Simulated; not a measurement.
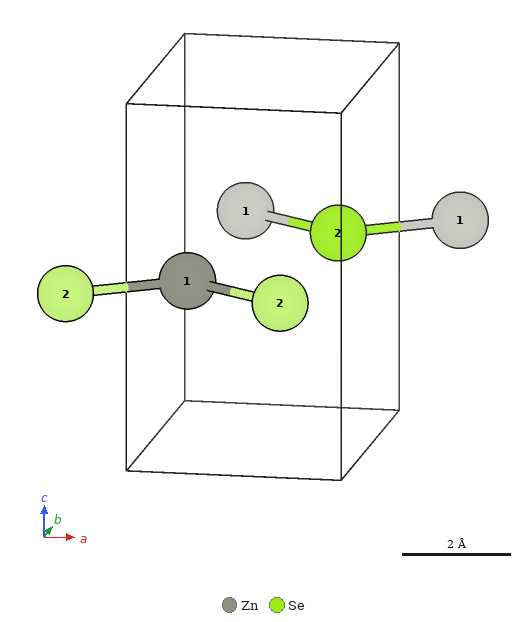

*The structure (ball-and-stick view of the cell of the calculation, with the vacuum cut short, seen slightly off an axis; neighbours outside the cell are drawn fainter; atoms are numbered from 1 in the order of the input).*

ZnSe: single-point calculation

- system: ZnSe (slab, 2 atoms in the cell)
- method: DFT, PBE, norm-conserving pseudopotentials, the program's default files, scalar-relativistic, no spin polarisation

It belongs to a series of runs on one base structure; here: norm-conserving files. Figures and captions count atoms from 1; the log counts them from 0 in places.

What the program printed:
```
Engine: dft, x86_64-unknown-linux-gnu
Pseudopotentials: kind: nc
Pseudopotential: Zn, nc, valence charge 20, recommended cutoff 1142.878222 eV (normal), Zn.nc.paw
Pseudopotential: Se, nc, valence charge 16, recommended cutoff 1170.089609 eV (normal), Se.nc.paw
Functional definition: PBE
  parameter kappa = 0.804
  parameter beta = 0.06672455060314922
  exchange = pbe_x(kappa = kappa, mu = beta*pi^2/3)
  correlation = pbe_c(beta = beta)
Crystal: 2 atoms, lattice volume = 371.812 Å³
Basis set: ecut = 1170.089609 eV, 33829 PW (Γ), exchange–correlation on 96×128×360 points (8 copies of the dense FFT grid, shifted against one another)
Bands: 22, of which v1, the nominal top of the filled ones, is band 18 counted from 1 (17 counted from 0)
Symmetry: 2 space group operations
k-points: 12 of 30 (time reversal used)
Non-local potential: Zn, projectors of the file, l = 0: 2, l = 1: 2, l = 2: 2, l = 3: 1
Non-local potential: Se, projectors of the file, l = 0: 2, l = 1: 2, l = 2: 2
Initial density: superposition of atomic densities (neutral atoms: chi_scale 0, normalization atom)
Initial wavefunctions: pseudopotential atomic-orbital guess
Functional: x = pbe(κ = 0.804, μ = 0.2195149727645171), c = pbe(β = 0.06672455060314922)
SCF iter   1: F=—  HF=-8986.985056 eV  |F-HF|=—  |Δ(HF+E_count)|=         —  Δρ=1.64e-2  dr2=3.13e0  ethr=3.10e-3  p=0.000 e·Å  D=5.76e-14 V/Å  ΔV_dip=-0.00 eV  dr2_dipole=1.01e-8  V_vac-E_F(+/−)=5.54/5.54 eV  ⟨swp⟩=8.6  Hψ=1577  notcnv=0
efield: sawtooth ramp at fractional position 0.9500 (placed from the atoms, in the widest stretch of the axis that holds none; the zero of the levels goes with the place), width 0.1000; the density the first Hamiltonian is built on has a dipole p = 0.000 e·Å; the dipole correction subtracts the counter field D = 5.76e-14 V/Å, which shifts the + side's vacuum level by -0.00 eV against the − side's; the planar-averaged density in the ramp window peaks in size at 2.2e-8 e/Å³
preconditioner: auto → Resta (q_TF=auto, 1.849 Å⁻¹)  ε∞=1.8  [insulator: Δε(μ)=2.181 eV  Ē_g=9.247 eV  σ=0.020 eV  W_gap=1.00  n_scr=32 (ndim 8)  ℏωp=8.2 eV  f_vac=0.769  D(μ)=0.00/eV (n_scr^D=0)  ε∞_Penn≈1.8  vacuum switching on, ρ_ref=6.2e-3 e/Å³]
SCF iter   2: F=—  HF=-8986.148403 eV  |F-HF|=—  |Δ(HF+E_count)|=   8.37e-1  Δρ=8.60e-3  dr2=2.87e-1  ethr=3.10e-3  p=0.000 e·Å  D=3.11e-5 V/Å  ΔV_dip=-0.00 eV  dr2_dipole=1.61e-8  V_vac-E_F(+/−)=4.90/4.90 eV  ⟨swp⟩=4.0  Hψ=608  notcnv=0
SCF iter   3: F=—  HF=-8986.085734 eV  |F-HF|=—  |Δ(HF+E_count)|=   6.27e-2  Δρ=3.47e-3  dr2=4.86e-2  ethr=7.97e-4  p=-0.000 e·Å  D=-1.39e-6 V/Å  ΔV_dip=0.00 eV  dr2_dipole=3.68e-10  V_vac-E_F(+/−)=5.05/5.05 eV  ⟨swp⟩=3.8  Hψ=546  notcnv=0
SCF iter   4: F=—  HF=-8986.077268 eV  |F-HF|=—  |Δ(HF+E_count)|=   8.47e-3  Δρ=1.24e-3  dr2=3.71e-3  ethr=1.35e-4  p=-0.000 e·Å  D=-9.64e-6 V/Å  ΔV_dip=0.00 eV  dr2_dipole=8.52e-10  V_vac-E_F(+/−)=5.08/5.08 eV  ⟨swp⟩=3.0  Hψ=541  notcnv=0
SCF iter   5: F=—  HF=-8986.076738 eV  |F-HF|=—  |Δ(HF+E_count)|=   5.29e-4  Δρ=2.34e-4  dr2=1.26e-4  ethr=1.03e-5  p=0.000 e·Å  D=7.49e-7 V/Å  ΔV_dip=-0.00 eV  dr2_dipole=1.05e-11  V_vac-E_F(+/−)=5.07/5.07 eV  ⟨swp⟩=2.8  Hψ=506  notcnv=0
SCF iter   6: F=—  HF=-8986.076793 eV  |F-HF|=—  |Δ(HF+E_count)|=   5.43e-5  Δρ=8.10e-5  dr2=2.02e-5  ethr=3.49e-7  p=-0.000 e·Å  D=-1.43e-6 V/Å  ΔV_dip=0.00 eV  dr2_dipole=2.90e-11  V_vac-E_F(+/−)=5.08/5.08 eV  ⟨swp⟩=2.1  Hψ=432  notcnv=0
SCF iter   7: F=—  HF=-8986.076865 eV  |F-HF|=—  |Δ(HF+E_count)|=   7.19e-5  Δρ=1.86e-5  dr2=1.19e-6  ethr=5.61e-8  p=0.000 e·Å  D=3.96e-7 V/Å  ΔV_dip=-0.00 eV  dr2_dipole=2.01e-12  V_vac-E_F(+/−)=5.08/5.08 eV  ⟨swp⟩=3.0  Hψ=525  notcnv=0
SCF iter   8: F=—  HF=-8986.076865 eV  |F-HF|=—  |Δ(HF+E_count)|=   3.48e-7  Δρ=5.22e-6  dr2=1.44e-7  ethr=3.32e-9  p=-0.000 e·Å  D=-4.65e-7 V/Å  ΔV_dip=0.00 eV  dr2_dipole=2.41e-12  V_vac-E_F(+/−)=5.08/5.08 eV  ⟨swp⟩=2.1  Hψ=384  notcnv=0
SCF iter   9: F=-8986.076865 eV  HF=-8986.076865 eV  |F-HF|=8.44e-10  |Δ(HF+E_count)|=   2.00e-8  Δρ=1.31e-6  dr2=5.92e-9  ethr=2.78e-10  p=0.000 e·Å  D=1.60e-7 V/Å  ΔV_dip=-0.00 eV  dr2_dipole=3.12e-13  V_vac-E_F(+/−)=5.08/5.08 eV  ⟨swp⟩=7.2  Hψ=1258  notcnv=0
SCF 1 converged in 9 iterations: F = -8986.076865 eV  dr2 = 5.92e-9
SCF converged after 9 iterations
Free energy (F): -8986.076865 eV
Harris-Foulkes:  -8986.076865 eV  (|F-HF|=8.44e-10)
Internal energy: -8986.076865 eV  (E = F + TS)
E sigma→0 (E₀):  -8986.076865 eV
Fermi energy:    -3.324895 eV
Dipole field:    D = -0.000000 V/Å  (p = -0.000001 e·Å, saw-weighted, corrected)
Work function:   Φ+ = 5.0769 eV   Φ− = 5.0769 eV
Levels:          The Fermi level and band energies are counted from a zero that moves with the ramp; work functions are not
--- Per-component energies (eV) ---
  E_band       = -1424.903929
  E_kinetic    = 4642.703276
  E_local      = -20890.359459  (includes V_loc(G=0)·N_el)
  E_nonlocal   = -2563.181647
  E_hartree    = 9266.586461
  E_xc         = -1267.040891
  E_vxc        = -1147.241507  (∫ρ·V_xc dr)
  E_efield     = 0.000000  (sawtooth field / dipole correction)
  E_vefield    = 0.000000  (∫n·V_field dr)
  E_ewald      = 1825.215394
  E_smearing   = -0.000000  (= −TS)
  E_closure    = -0.000000  (closes the sum)
  Σ components = -8986.076865   (vs F -8986.076865, Δ=0.00e0)
--- Forces (eV/Å), atoms counted from 1 ---
  atom   1  Zn     0.00000000    -1.90349239    -0.00000051
  atom   2  Se     0.00000000     1.90350373     0.00000027
  max |Σ_I F_I| component: 1.13e-5 eV/Å
--- Stress (GPa, compression-positive) ---
       -1.089044       0.000000      -0.000000
        0.000000      -1.348313      -0.000000
       -0.000000      -0.000000       0.000108
  P = ⅓ Tr σ = -0.8124 GPa (-8.124 kbar)
--- Band table (eV; the first three rows and the last of 12) ---
  k-point 0: bands = ["-129.2848", "-83.4691", "-83.4529", "-83.3893", "-50.2935", "-50.2934", "-50.0874", "-50.0691", "-50.0110", "-15.2924", "-10.3819", "-10.2753", "-10.2316", "-10.1618", "-10.1443", "-6.1021", "-4.4968", "-4.2724", "-2.8997", "0.7008", "0.9457", "1.2756"]
  k-point 1: bands = ["-129.2848", "-83.4691", "-83.4529", "-83.3893", "-50.2935", "-50.2934", "-50.0874", "-50.0691", "-50.0110", "-15.2882", "-10.3826", "-10.2728", "-10.2320", "-10.1636", "-10.1443", "-6.2592", "-4.4708", "-4.2611", "-2.5306", "0.5559", "0.7835", "1.4607"]
  k-point 2: bands = ["-129.2848", "-83.4691", "-83.4529", "-83.3893", "-50.2935", "-50.2934", "-50.0874", "-50.0691", "-50.0110", "-15.2815", "-10.3837", "-10.2687", "-10.2327", "-10.1667", "-10.1442", "-6.4740", "-4.4271", "-4.2425", "-1.8617", "0.3218", "0.3786", "1.9736"]
  k-point 11: bands = ["-129.2848", "-83.4691", "-83.4529", "-83.3894", "-50.2936", "-50.2932", "-50.0874", "-50.0691", "-50.0109", "-14.9912", "-10.2761", "-10.2204", "-10.1910", "-10.1770", "-10.0932", "-7.5108", "-5.1221", "-3.7738", "-2.7742", "0.3929", "2.4128", "3.4514"]
```

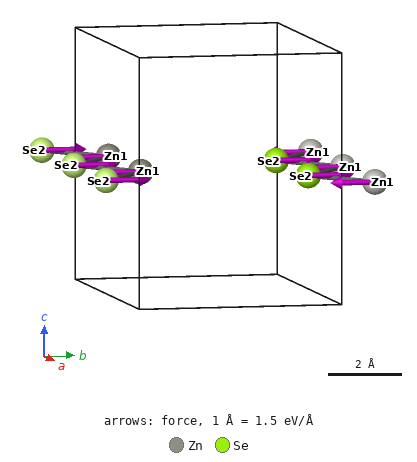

*Forces on the atoms as pink arrows (ball-and-stick view of the 2 × 1 repeat of the cell, with the vacuum cut short, seen slightly off an axis; neighbours outside the cell are drawn fainter; atoms are numbered from 1 in the order of the input).*

The largest act on Se2 (1.90 eV/Å); Zn1 (1.90 eV/Å). The geometry is not a stationary point of this energy.

The run was set up as follows.

Input:
```yaml
crystal:
  lattice:
    - [4.0536314784, 0.0, 0.0]
    - [0.0, 5.7327006135, 0.0]
    - [0.0, 0.0, 16.0]
  atoms:
    - { symbol: Zn, position: [0.25, 0.125, 0.5] }
    - { symbol: Se, position: [0.75, 0.875, 0.5] }
kpoints:
  mp_grid: { grid: [6, 5, 1] }
scf:
  occupations: { method: fermi_dirac, width: 0.02 }
hamiltonian:
  xc: pbe
  pseudopotentials: { kind: nc }
output:
  forces: true
  stress: true
  eigenvalues: true
efield:
  axis: 3
  amplitude: 0
  dipole_correction: true
```

Launched with:
```bash
dft run input.yaml --threads 1 --pin off --max-ram 3584MiB --backend cpu --events-out ev --progress --plain --runs-dir out
```

Key numbers:

| quantity | value |
| --- | --- |
| outcome | converged |
| electrons treated | 36 |
| free energy | −8986.0769 eV |
| Fermi energy | −3.325 eV |
| gap on the k-point mesh | 0.87 eV |
| largest force (length of the vector) | 1.904 eV/Å |
| hardware | 1 thread of Intel Xeon (Granite Rapids), 32 GiB of memory available, shared host |
| wall time | 21 s |
| peak memory | 1 GiB |
